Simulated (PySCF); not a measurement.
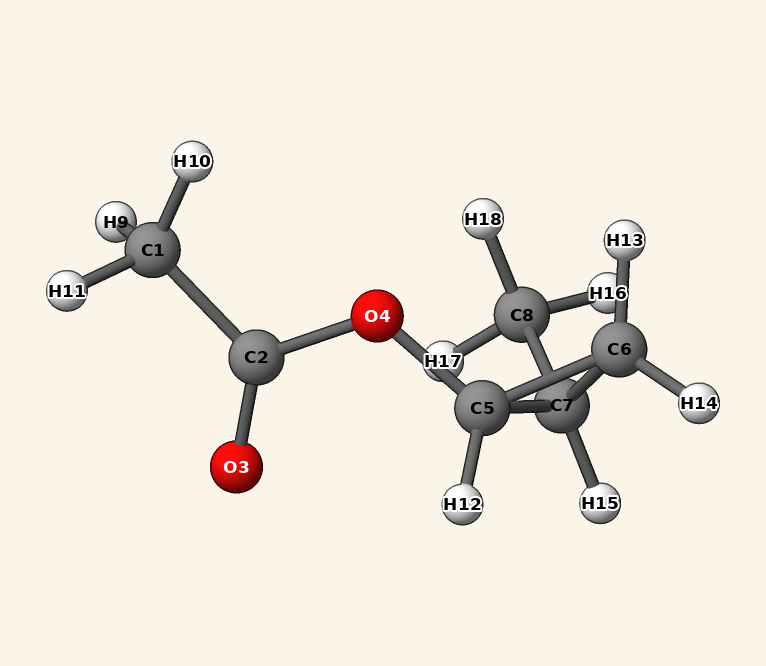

The questions are on Hirshfeld charges. Computed geometry: PBE0-D3(BJ)/def2-SVP optimisation. No frequency run is at hand to confirm it as a minimum. Level of theory: PBE0/pcSseg-1 in acetonitrile (IEF-PCM) (PySCF 2.14.0).

Give the Hirshfeld charges atom by atom.

```tsv
atom	value (e)
C1	−0.12
C2	0.22
O3	−0.30
O4	−0.09
C5	0.02
C6	−0.10
C7	−0.04
C8	−0.12
H9	0.07
H10	0.05
H11	0.07
H12	0.05
H13	0.05
H14	0.06
H15	0.05
H16	0.05
H17	0.04
H18	0.04
```

Timing: the PBE0/pcSseg-1 NMR shielding run behind this (18 atoms in its input) took 85 s of wall time on one thread (processor not recorded).
